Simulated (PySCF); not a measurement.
## Atomic calculation for F³⁺

F³⁺, configuration 1s2 2s2 2p2, multiplicity 3. Computed at this level: unrestricted PBE0, x2c-QZVPPall plus 1 even-tempered diffuse shell per l, spin-free X2C-1e, Gaussian nucleus (PySCF).

## Input file
```python
from pyscf import gto, scf, dft, mp, cc
import basis_set_exchange as bse
mol = gto.M(atom="F 0 0 0", charge=3, spin=2, symmetry="D2h",
            basis=gto.basis.parse(bse.get_basis("x2c-QZVPPall", elements=["F"], fmt="nwchem", augment_diffuse=1)),
            nucmod="G")
mf = dft.UKS(mol, xc="PBE0").sfx2c1e()
mf.irrep_nelec = {'Ag': (2, 2), 'B1u': (1, 0), 'B2u': (1, 0)}
mf.kernel()
```

The script is an equivalent of what the driver set up; the driver started from orbitals of its own, so the log can be shorter than this script's would be, and it computed the properties (radii, ⟨L²⟩, response) afterwards. It held the occupations shell by shell, which the script's counts by irreducible representation don't always enforce.

Hardware: 1 CPU thread, shared host.

## Output (extracts)
```
damping factor = 0
level_shift factor = 0
DIIS = <class 'pyscf.scf.diis.CDIIS'>
diis_start_cycle = 1
diis_space = 10
diis_damp = 0
SCF conv_tol = 1e-09
SCF conv_tol_grad = None
number electrons alpha = 4  beta = 2
XC functionals = PBE0
    C. Adamo and V. Barone.,  J. Chem. Phys. 110, 6158 (1999)
    M. Ernzerhof and G. E. Scuseria.,  J. Chem. Phys. 110, 5029 (1999)
cycle= 1 E= -95.521638001271  delta_E= -0.00376  |g|= 0.013  |ddm|= 0.0491
cycle= 2 E= -95.5216686871909  delta_E= -3.07e-05  |g|= 0.00147  |ddm|= 0.00311
cycle= 3 E= -95.5216691670275  delta_E= -4.8e-07  |g|= 5.9e-05  |ddm|= 0.000407
cycle= 4 E= -95.5216691677332  delta_E= -7.06e-10  |g|= 8.93e-06  |ddm|= 1.97e-05
converged SCF energy = -95.5216691677332  <S^2> = 2.0014279  2S+1 = 3.0009518
```

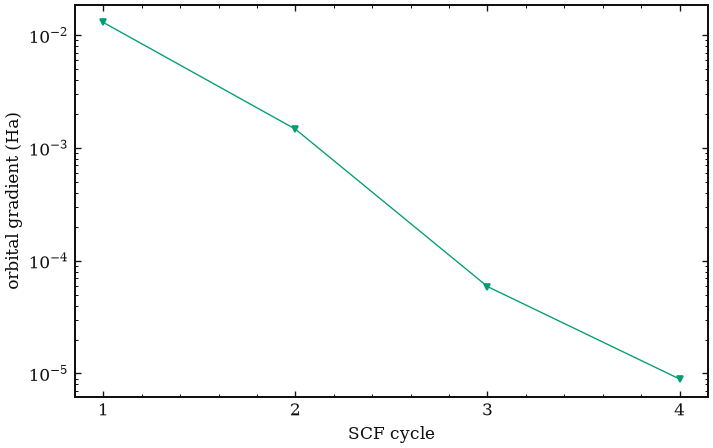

Figure 1. Convergence: orbital gradient against the SCF cycle. The residual falls at every step. It goes from 0.013 to 8.9×10⁻⁶ in 4 steps.

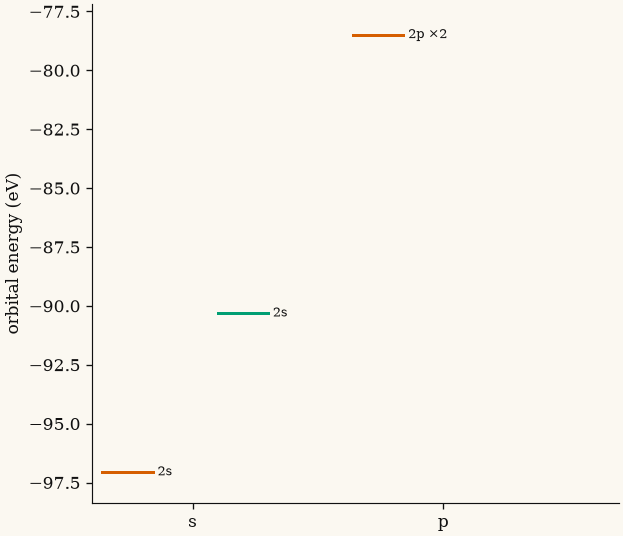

Figure 2. Orbital energies of the mean field, from the top down to −97.1 eV, by angular momentum, α spin at the left of each column and β at the right; ×n counts the orbitals under one label. The highest filled orbital is 2p α at −78.5 eV, the lowest empty one p α at −70.9 eV.

## Summary

```
      quantity               value
       outcome           converged
  total energy  −95.521669 hartree
          ⟨S²⟩               2.001
          ⟨L²⟩                2.00
SCF iterations                   4
```
